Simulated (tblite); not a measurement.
## Run report: CH5Si (charge −1), geometry relaxation

System: CH5Si, charge −1, SMILES [CH2-][SiH3].
Method: GFN2-xTB geometry optimisation, gas phase (tblite 0.8.0).

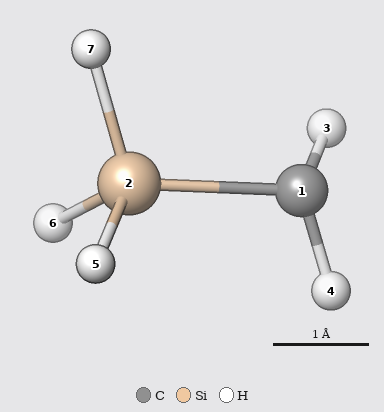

The starting structure (ball-and-stick view, seen at a tilt; atoms are numbered from 1 in the order of the input). Bond lengths as drawn: C–H 1.10 to 1.13 Å, C–Si 1.86 Å and H–Si 1.48 to 1.51 Å.

Results in brief

- outcome: converged
- total energy: −177.5648 eV
- hardware: 1 CPU thread, shared host
- peak memory: 0.47 GiB

Input file
```
{"job": {"kind": "relax", "xc": "GFN2-xTB", "basis": "xTB"}, "charge": -1, "multiplicity": 1}
C     -0.965100    -0.118800     0.016100
Si     0.874300     0.114100    -0.053500
H     -1.230800    -1.144100     0.328200
H     -1.427800     0.090100    -0.988700
H      1.239100     1.493300    -0.434200
H      1.489500    -0.848800    -1.014100
H      1.484200    -0.143900     1.305100
```

The first line tells a small driver script what to run in tblite; the rest is the geometry in Å.

Launched with:
```bash
OMP_NUM_THREADS=1 python <driver script> task.json out
```

Log
```
step      E/eV     max force
  0    -177.27694    2.339
  1    -177.35801    0.905
  2    -177.39831    0.878
  3    -177.42818    0.681
  4    -177.46582    0.591
  5    -177.48889    0.455
  6    -177.50654    0.519
  7    -177.51794    0.537
  8    -177.52978    0.466
  9    -177.54138    0.387
 10    -177.55150    0.288
 11    -177.55665    0.210
 12    -177.55888    0.173
 13    -177.56085    0.148
 14    -177.56227    0.130
 15    -177.56302    0.079
 16    -177.56351    0.068
 17    -177.56396    0.074
 18    -177.56440    0.067
 19    -177.56465    0.044
 20    -177.56474    0.025
 21    -177.56478    0.021
 22    -177.56481    0.019
 23    -177.56483    0.018
 24    -177.56484    0.010
 25    -177.56485    0.008
```

Trajectory as extended XYZ (Å, eV, eV/Å), 15 of the 26 frames kept, from step=0 to step=25
```
7
Properties=species:S:1:pos:R:3:forces:R:3 step=0 energy=-177.27694
C    -0.9651   -0.1188    0.0161    0.7620   0.7630  -0.0360
Si    0.8743    0.1141   -0.0535   -2.1930  -0.7910   0.1860
H    -1.2308   -1.1441    0.3282   -0.0610  -0.0190  -0.1440
H    -1.4278    0.0901   -0.9887    0.1180  -0.2340   0.4400
H     1.2391    1.4933   -0.4342    0.2710   0.1340  -0.1450
H     1.4895   -0.8488   -1.0141    0.9470   0.1390  -0.0510
H     1.4842   -0.1439    1.3051    0.1550   0.0090  -0.2500
7
Properties=species:S:1:pos:R:3:forces:R:3 step=2 energy=-177.39831
C    -0.9584   -0.1014    0.0168   -0.8460  -0.0910   0.2150
Si    0.8150    0.0905   -0.0492    0.2990  -0.0690  -0.0820
H    -1.2323   -1.1376    0.3225   -0.1020   0.2410  -0.0420
H    -1.4239    0.0830   -0.9719   -0.0940  -0.0070   0.1220
H     1.2477    1.4935   -0.4387    0.0460  -0.2530  -0.0290
H     1.5268   -0.8422   -1.0148    0.6980   0.2040   0.0760
H     1.4887   -0.1438    1.2942   -0.0020  -0.0250  -0.2610
7
Properties=species:S:1:pos:R:3:forces:R:3 step=4 energy=-177.46582
C    -1.0022   -0.0889    0.0360    0.0400   0.1080   0.2660
Si    0.7848    0.0670   -0.0526    0.5210   0.1980  -0.1960
H    -1.2444   -1.1208    0.3168   -0.3440  -0.2480   0.1730
H    -1.4315    0.0777   -0.9547   -0.3730   0.1230  -0.2950
H     1.2574    1.4742   -0.4445   -0.0920  -0.3230   0.0040
H     1.6074   -0.8211   -1.0088    0.3040   0.2150   0.1670
H     1.4920   -0.1461    1.2667   -0.0570  -0.0720  -0.1190
7
Properties=species:S:1:pos:R:3:forces:R:3 step=5 energy=-177.48889
C    -1.0191   -0.0806    0.0495    0.3590   0.0680   0.0200
Si    0.7803    0.0603   -0.0581    0.3180   0.1830  -0.1890
H    -1.2568   -1.1187    0.3179   -0.3360  -0.2360   0.1960
H    -1.4424    0.0777   -0.9528   -0.3210   0.1260  -0.1570
H     1.2598    1.4593   -0.4470   -0.1130  -0.2510  -0.0090
H     1.6493   -0.8074   -1.0028    0.1460   0.1950   0.1720
H     1.4923   -0.1485    1.2521   -0.0530  -0.0850  -0.0330
7
Properties=species:S:1:pos:R:3:forces:R:3 step=7 energy=-177.51794
C    -1.0229   -0.0730    0.0601    0.3530  -0.2220  -0.3380
Si    0.7875    0.0587   -0.0733   -0.0770  -0.0970  -0.0540
H    -1.2866   -1.1217    0.3281   -0.1310   0.1320   0.1120
H    -1.4688    0.0839   -0.9516   -0.1040   0.0930   0.1990
H     1.2575    1.4314   -0.4514   -0.0560   0.0610  -0.0800
H     1.7065   -0.7813   -0.9872    0.0470   0.1110   0.0870
H     1.4903   -0.1560    1.2342   -0.0320  -0.0770   0.0730
7
Properties=species:S:1:pos:R:3:forces:R:3 step=9 energy=-177.54138
C    -1.0011   -0.0866    0.0434   -0.1180  -0.2810  -0.2390
Si    0.7969    0.0518   -0.0899   -0.0490  -0.2500   0.0880
H    -1.3208   -1.1147    0.3463    0.0700   0.2760   0.0230
H    -1.4995    0.0976   -0.9384    0.0430   0.0610   0.2180
H     1.2500    1.4149   -0.4612   -0.0150   0.2860  -0.1200
H     1.7530   -0.7527   -0.9681    0.1120  -0.0380  -0.0690
H     1.4852   -0.1683    1.2269   -0.0430  -0.0540   0.0990
7
Properties=species:S:1:pos:R:3:forces:R:3 step=11 energy=-177.55665
C    -0.9886   -0.1089    0.0203   -0.1000  -0.0220   0.0330
Si    0.8010    0.0351   -0.0971    0.0710  -0.0050   0.0460
H    -1.3424   -1.0979    0.3616    0.0380   0.0140   0.0410
H    -1.5205    0.1114   -0.9199   -0.0020   0.0560  -0.0350
H     1.2426    1.4183   -0.4748   -0.0740   0.1210  -0.0540
H     1.7929   -0.7353   -0.9592    0.1250  -0.1150  -0.1240
H     1.4786   -0.1807    1.2281   -0.0580  -0.0490   0.0940
7
Properties=species:S:1:pos:R:3:forces:R:3 step=12 energy=-177.55888
C    -0.9877   -0.1139    0.0161    0.0070   0.0690   0.0620
Si    0.8027    0.0317   -0.0971    0.0400   0.0490   0.0090
H    -1.3452   -1.0943    0.3653    0.0060  -0.0640   0.0480
H    -1.5241    0.1152   -0.9170   -0.0110   0.0430  -0.0680
H     1.2395    1.4224   -0.4787   -0.0850   0.0480  -0.0290
H     1.8023   -0.7351   -0.9606    0.1000  -0.0990  -0.1000
H     1.4761   -0.1841    1.2309   -0.0570  -0.0450   0.0780
7
Properties=species:S:1:pos:R:3:forces:R:3 step=14 energy=-177.56227
C    -0.9855   -0.1171    0.0128    0.0830   0.0900   0.0440
Si    0.8071    0.0296   -0.0971   -0.0090   0.0530  -0.0460
H    -1.3481   -1.0921    0.3730    0.0080  -0.0340   0.0020
H    -1.5288    0.1227   -0.9157    0.0280  -0.0080  -0.0070
H     1.2299    1.4308   -0.4856   -0.0760  -0.0530   0.0070
H     1.8200   -0.7405   -0.9680    0.0200  -0.0220  -0.0130
H     1.4689   -0.1914    1.2395   -0.0530  -0.0250   0.0130
7
Properties=species:S:1:pos:R:3:forces:R:3 step=16 energy=-177.56351
C    -0.9841   -0.1123    0.0165    0.0170   0.0030   0.0050
Si    0.8084    0.0322   -0.0984    0.0100  -0.0240  -0.0250
H    -1.3457   -1.0931    0.3738    0.0370   0.0520  -0.0240
H    -1.5262    0.1235   -0.9165    0.0430  -0.0150   0.0420
H     1.2229    1.4313   -0.4868   -0.0450  -0.0290  -0.0010
H     1.8244   -0.7453   -0.9725   -0.0170   0.0240   0.0280
H     1.4638   -0.1943    1.2429   -0.0450  -0.0110  -0.0240
7
Properties=species:S:1:pos:R:3:forces:R:3 step=18 energy=-177.56440
C    -0.9807   -0.1084    0.0194   -0.0280  -0.0250  -0.0060
Si    0.8102    0.0318   -0.1020    0.0200  -0.0620   0.0150
H    -1.3425   -1.0900    0.3734    0.0340   0.0360  -0.0020
H    -1.5223    0.1236   -0.9138    0.0200   0.0100   0.0120
H     1.2140    1.4286   -0.4882   -0.0070   0.0190  -0.0180
H     1.8286   -0.7458   -0.9729   -0.0180   0.0280   0.0250
H     1.4562   -0.1978    1.2430   -0.0210  -0.0060  -0.0270
7
Properties=species:S:1:pos:R:3:forces:R:3 step=20 energy=-177.56474
C    -0.9788   -0.1084    0.0192   -0.0080   0.0040   0.0040
Si    0.8117    0.0283   -0.1034   -0.0020  -0.0120   0.0090
H    -1.3411   -1.0871    0.3744    0.0090  -0.0160   0.0160
H    -1.5212    0.1250   -0.9116    0.0020   0.0160  -0.0190
H     1.2095    1.4282   -0.4903    0.0020   0.0070  -0.0140
H     1.8316   -0.7437   -0.9712   -0.0040   0.0100   0.0090
H     1.4518   -0.2004    1.2419    0.0000  -0.0100  -0.0050
7
Properties=species:S:1:pos:R:3:forces:R:3 step=21 energy=-177.56478
C    -0.9790   -0.1084    0.0192    0.0000   0.0070   0.0030
Si    0.8118    0.0275   -0.1032   -0.0080   0.0060   0.0010
H    -1.3408   -1.0870    0.3748    0.0040  -0.0160   0.0130
H    -1.5211    0.1255   -0.9118    0.0030   0.0100  -0.0140
H     1.2093    1.4283   -0.4909    0.0000  -0.0020  -0.0100
H     1.8319   -0.7431   -0.9708   -0.0010   0.0060   0.0060
H     1.4514   -0.2008    1.2415    0.0030  -0.0110   0.0010
7
Properties=species:S:1:pos:R:3:forces:R:3 step=23 energy=-177.56483
C    -0.9795   -0.1080    0.0196    0.0000  -0.0010  -0.0020
Si    0.8114    0.0273   -0.1030   -0.0070   0.0160  -0.0020
H    -1.3399   -1.0877    0.3756    0.0000   0.0010   0.0000
H    -1.5204    0.1263   -0.9127    0.0040  -0.0010   0.0020
H     1.2090    1.4283   -0.4918   -0.0010  -0.0060  -0.0050
H     1.8317   -0.7424   -0.9701    0.0000   0.0020   0.0030
H     1.4512   -0.2018    1.2412    0.0040  -0.0090   0.0050
7
Properties=species:S:1:pos:R:3:forces:R:3 step=25 energy=-177.56485
C    -0.9796   -0.1079    0.0197   -0.0020  -0.0030  -0.0010
Si    0.8111    0.0280   -0.1030    0.0020   0.0030   0.0040
H    -1.3394   -1.0879    0.3760   -0.0010   0.0060  -0.0050
H    -1.5199    0.1266   -0.9129    0.0000  -0.0050   0.0050
H     1.2086    1.4280   -0.4926    0.0010   0.0010  -0.0050
H     1.8317   -0.7420   -0.9696   -0.0010   0.0010   0.0010
H     1.4511   -0.2028    1.2414    0.0010  -0.0040   0.0010
```

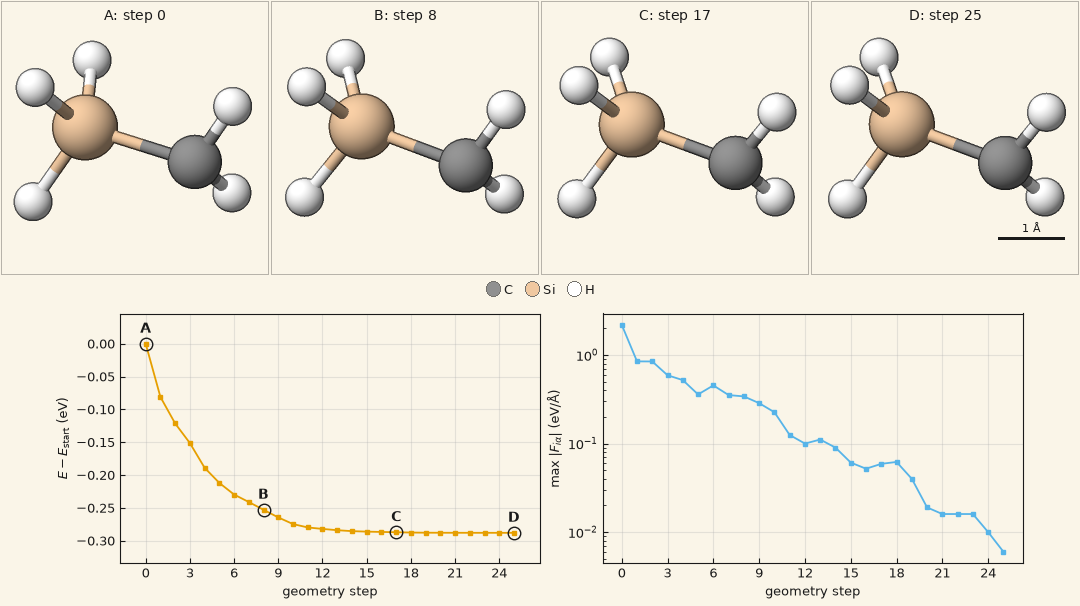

Frames of the relaxation (ball-and-stick view, seen at a tilt) above the curves, on which the letters mark them (steps are counted from 0).

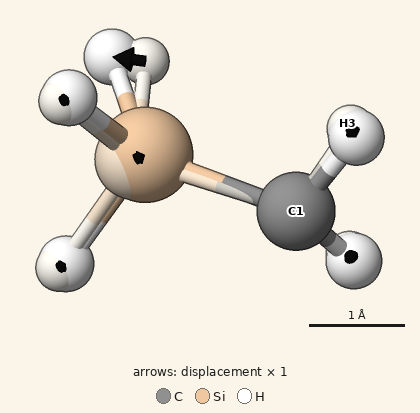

Start (faint) and end (solid) with the displacements as black arrows, at true length (ball-and-stick view, seen at a tilt). The two geometries are laid on each other by the best rigid fit. The atom that moves furthest after the best rigid fit is H6 (0.36 Å). Largest moves by element: H 0.36 Å, Si 0.12 Å, C 0.02 Å. Among the contacts that change: C1–Si2 1.855 → 1.800 Å, Si2–H6 1.493 → 1.545 Å, Si2–H5 1.477 → 1.507 Å, C1–H4 1.126 → 1.103 Å. Among the angles that change: C1–Si2–H6 110.6° → 131.1°, H5–Si2–H6 109.6° → 98.3°, H6–Si2–H7 107.6° → 98.3°. The energy falls by 0.288 eV in 25 geometry steps. Largest force component: 2.2 eV/Å at the start, 0.006 eV/Å at the end. (Atoms are counted from 1 in the order of the input.)

Run time: the GFN2-xTB geometry optimisation behind this (7 atoms in its input) took 0.07 s of wall time on one thread of Intel Xeon at 2.8 GHz. The machine was shared with other jobs, which can slow a run.
